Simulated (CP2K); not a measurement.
**SiO2 (silicon dioxide molecule) at BLYP-D3(BJ)/DZVP-MOLOPT-SR-GTH (core potential)**

What is the vertical ionisation energy of SiO2 (silicon dioxide molecule) at BLYP-D3(BJ)/DZVP-MOLOPT-SR-GTH (core potential)? 

The calculation is run with CP2K 2026.2.

## 1. The system as given

SiO2: 3 atoms, total charge 0, spin state singlet. SMILES: `O=[Si]=O`. Geometry: relaxed at PBE0-D4/def2-TZVP.

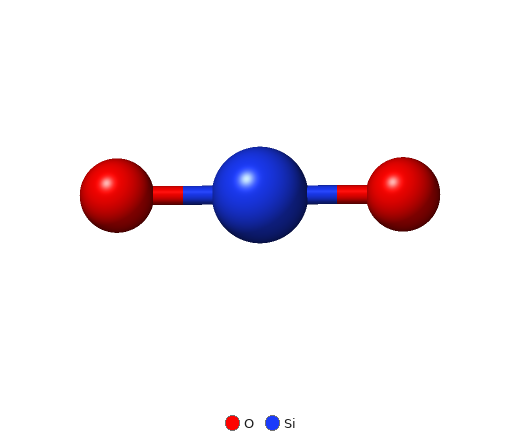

The structure, seen from a chosen angle (oxygen red, silicon blue).

## 2. The energy at BLYP-D3(BJ)/DZVP-MOLOPT-SR-GTH (core potential)

Contents of run.inp:

```
&GLOBAL
 PROJECT_NAME run
 RUN_TYPE ENERGY
 PRINT_LEVEL MEDIUM
&END

&FORCE_EVAL
 METHOD QS
 &DFT
  BASIS_SET_FILE_NAME BASIS_MOLOPT
  POTENTIAL_FILE_NAME GTH_POTENTIALS
  CHARGE 0
  MULTIPLICITY 1
  &QS
   METHOD GPW
   EPS_DEFAULT 1.0E-10
  &END
  &MGRID
   CUTOFF 400
   REL_CUTOFF 50
   NGRIDS 4
  &END
  &POISSON
   PERIODIC NONE
   POISSON_SOLVER MULTIPOLE
  &END
  ! SCF settings
  &SCF
   SCF_GUESS ATOMIC
   EPS_SCF 1.0E-05
   MAX_SCF 40
   &OT ON
    MINIMIZER DIIS
    PRECONDITIONER FULL_ALL
   &END
   &OUTER_SCF
    EPS_SCF 1.0E-05
    MAX_SCF 5
   &END
  &END
  &XC
   &XC_FUNCTIONAL BLYP
   &END
   &VDW_POTENTIAL
    POTENTIAL_TYPE PAIR_POTENTIAL
    &PAIR_POTENTIAL
     TYPE DFTD3(BJ)
     PARAMETER_FILE_NAME dftd3.dat
     REFERENCE_FUNCTIONAL BLYP
     R_CUTOFF 15
    &END
   &END
  &END
  ! extra output
  &PRINT
   &MOMENTS
    PERIODIC F
    REFERENCE COM
    MAX_MOMENT 1
   &END
   &MO_CUBES
    NLUMO 2
    NHOMO -1
    WRITE_CUBE F
   &END
   &HIRSHFELD OFF
   &END
  &END
 &END
 ! structure
 &SUBSYS
  &CELL
   ABC [angstrom] 8.4 9.5 8
   PERIODIC NONE
  &END
  &COORD
   UNIT bohr
   O      1.3185186     2.3236072     0.9803143
   Si    -0.0000189     0.0000000     0.0000000
   O     -1.3185186    -2.3236261    -0.9803143
  &END
  &TOPOLOGY
   &CENTER_COORDINATES
   &END
  &END
  &KIND O
   BASIS_SET DZVP-MOLOPT-SR-GTH-q6
   POTENTIAL GTH-BLYP-q6
  &END
  &KIND Si
   BASIS_SET DZVP-MOLOPT-SR-GTH-q4
   POTENTIAL GTH-BLYP-q4
  &END
 &END
&END
```

Launch:

```bash
$ OMP_NUM_THREADS=1 cp2k.psmp run.inp > run.out
```

Log:

```text
CP2K| version string:                                       CP2K version 2026.2
[...]
 GLOBAL| Method name                                                        CP2K
[...]
 GLOBAL| Run type                                                         ENERGY
[...]
 DFT| Spin restricted Kohn-Sham (RKS) calculation                            RKS
 DFT| Multiplicity                                                             1
[...]
 DFT| Charge                                                                   0
[...]
 FUNCTIONAL| BECKE88:
 FUNCTIONAL| LYP:
[...]
 QS| Method:                                                                 GPW
[...]
 QS| Density cutoff [a.u.]:                                                200.0
[...]
 QS| Relative density cutoff [a.u.]:                                        25.0
[...]
                             - Atoms:                                          3
[...]
                             - Spherical basis functions:                     39
[...]
 Number of electrons:                                                         16
[...]
     1 OT DIIS     0.15E+00    0.6     0.29209336       -34.2567863809 -3.43E+01
[...]
    27 OT DIIS     0.15E+00    0.6     0.00000800       -35.9312094507 -4.67E-09
  *** SCF run converged in    27 steps ***
[...]
  Overlap energy of the core charge distribution:               0.00000025615617
  Self energy of the core charge distribution:                -93.69732902123820
  Core Hamiltonian energy:                                     25.83308454813301
  Hartree energy:                                              40.04993854499127
  Exchange-correlation energy:                                 -8.11364156876643
  Dispersion energy:                                           -0.00326220993755
  Total energy:                                               -35.93120945066173
[...]
                     Mulliken Population Analysis
 #  Atom  Element  Kind  Atomic population                           Net charge
       1     O        1          6.386083                             -0.386083
       2     Si       2          3.227847                              0.772153
       3     O        1          6.386070                             -0.386070
 # Total charge                             16.000000                  0.000000
[...]
  Dipole moment [Debye]
    X= -0.5160882E-04 Y= -0.2589697E-04 Z=  0.6256148E-04  Total=      0.0000851
[...]
 HOMO - LUMO gap [eV] :    4.300645
 ENERGY| Total FORCE_EVAL ( QS ) energy [hartree]            -35.931209450661733
[...]
```

Wall time 18 s (1 thread of Arm Neoverse V1, shared host); peak memory 0.6 GiB.

## 3. The doublet cation

Contents of mol.inp:

```
&FORCE_EVAL
 METHOD QS
 &DFT
  BASIS_SET_FILE_NAME BASIS_MOLOPT
  POTENTIAL_FILE_NAME GTH_POTENTIALS
  CHARGE 1
  MULTIPLICITY 2
  UKS T
  &QS
   METHOD GPW
   EPS_DEFAULT 1.0E-10
  &END QS
  ! real-space grids
  &MGRID
   CUTOFF 400
   REL_CUTOFF 50
   NGRIDS 4
  &END MGRID
  ! cluster boundary conditions
  &POISSON
   PERIODIC NONE
   POISSON_SOLVER MULTIPOLE
  &END POISSON
  ! SCF settings
  &SCF
   SCF_GUESS ATOMIC
   EPS_SCF 1.0E-05
   MAX_SCF 40
   &OT ON
    MINIMIZER DIIS
    PRECONDITIONER FULL_ALL
   &END OT
   &OUTER_SCF
    EPS_SCF 1.0E-05
    MAX_SCF 2
   &END OUTER_SCF
  &END SCF
  ! exchange and correlation
  &XC
   &XC_FUNCTIONAL BLYP
   &END XC_FUNCTIONAL
   &VDW_POTENTIAL
    POTENTIAL_TYPE PAIR_POTENTIAL
    &PAIR_POTENTIAL
     TYPE DFTD3(BJ)
     PARAMETER_FILE_NAME dftd3.dat
     REFERENCE_FUNCTIONAL BLYP
     R_CUTOFF 15
    &END PAIR_POTENTIAL
   &END VDW_POTENTIAL
  &END XC
  ! extra output
  &PRINT
   &MOMENTS
    PERIODIC F
    REFERENCE COM
    MAX_MOMENT 1
   &END MOMENTS
   &MO_CUBES
    NLUMO 2
    NHOMO -1
    WRITE_CUBE F
   &END MO_CUBES
   &HIRSHFELD OFF
   &END HIRSHFELD
  &END PRINT
 &END DFT
 ! structure
 &SUBSYS
  ! vacuum box
  &CELL
   ABC [angstrom] 8.4 9.5 8
   PERIODIC NONE
  &END CELL
  &COORD
   SCALED T
   O    0.58306310   0.62943211   0.56484500
   Si   0.49999881   0.50000053   0.50000000
   O    0.41693690   0.37056789   0.43515500
  &END COORD
  &KIND O
   BASIS_SET DZVP-MOLOPT-SR-GTH-q6
   POTENTIAL GTH-BLYP-q6
  &END KIND
  &KIND Si
   BASIS_SET DZVP-MOLOPT-SR-GTH-q4
   POTENTIAL GTH-BLYP-q4
  &END KIND
 &END SUBSYS
&END FORCE_EVAL

&GLOBAL
 PROJECT mol
 RUN_TYPE ENERGY
 PRINT_LEVEL MEDIUM
&END GLOBAL
```

Launch:

```bash
$ OMP_NUM_THREADS=1 cp2k.psmp -i mol.inp > mol.out 2>&1
```

Log:

```text
CP2K| version string:                                       CP2K version 2026.2
[...]
 GLOBAL| Method name                                                        CP2K
[...]
 GLOBAL| Run type                                                         ENERGY
[...]
 DFT| Spin unrestricted (spin-polarized) Kohn-Sham calculation               UKS
 DFT| Multiplicity                                                             2
[...]
 DFT| Charge                                                                   1
[...]
 FUNCTIONAL| BECKE88:
 FUNCTIONAL| LYP:
[...]
 QS| Method:                                                                 GPW
[...]
 QS| Density cutoff [a.u.]:                                                200.0
[...]
 QS| Relative density cutoff [a.u.]:                                        25.0
[...]
                             - Atoms:                                          3
[...]
                             - Spherical basis functions:                     39
[...]
 Number of electrons:                                                          8
[...]
     1 OT DIIS     0.15E+00    1.2     0.16440352       -33.6921037937 -3.37E+01
[...]
    34 OT DIIS     0.15E+00    1.3     0.00000906       -35.4830635999 -2.61E-08
  *** SCF run converged in    34 steps ***
[...]
  Overlap energy of the core charge distribution:               0.00000025615568
  Self energy of the core charge distribution:                -93.69732902123820
  Core Hamiltonian energy:                                     25.51113951609076
  Hartree energy:                                              40.48519899263245
  Exchange-correlation energy:                                 -7.77881113362344
  Dispersion energy:                                           -0.00326220988184
  Total energy:                                               -35.48306359986459
[...]
                     Mulliken Population Analysis
 #  Atom  Element  Kind  Atomic population (alpha,beta) Net charge  Spin moment
       1     O        1         3.318492     2.772354    -0.090846     0.546138
       2     Si       2         1.362868     1.455469     1.181663    -0.092601
       3     O        1         3.318640     2.772178    -0.090818     0.546463
 # Total charge and spin        8.000000     7.000000     1.000000     1.000000
[...]
  Dipole moment [Debye]
    X= -0.6667183E-03 Y= -0.3275679E-03 Z= -0.2582693E-03  Total=      0.0007865
[...]
 HOMO - LUMO gap [eV] :    0.587553
 ENERGY| Total FORCE_EVAL ( QS ) energy [hartree]            -35.483063599864593
[...]
```

Wall time 46 s (1 thread of Arm Neoverse V1, shared host); peak memory 0.76 GiB.

## 4. Results

At BLYP-D3(BJ)/DZVP-MOLOPT-SR-GTH (core potential):

| quantity | value |
| --- | --- |
| singlet SiO2: total energy | -35.93121 Eh |
| singlet SiO2: dipole moment | 0.00 D |
| singlet SiO2: HOMO energy | -8.33 eV |
| singlet SiO2: LUMO energy | -4.03 eV |
| singlet SiO2: HOMO–LUMO gap | 4.30 eV |
| singlet SiO2: dispersion energy | -8.56 kJ/mol |
| doublet cation: total energy | -35.48306 Eh |
| doublet cation: HOMO energy (highest over α and β) | -16.63 eV |
| doublet cation: LUMO energy (lowest over α and β) | -16.04 eV |
| doublet cation: dispersion energy | -8.56 kJ/mol |
| doublet cation: ⟨S²⟩ | 0.771 |
| vertical ionisation energy (to the doublet cation) | 12.195 eV |

What this shows: The vertical ionisation energy comes to 12.19 eV (1177 kJ/mol). The negative HOMO energy of the first species, 8.33 eV, lies 3.86 eV below that difference.
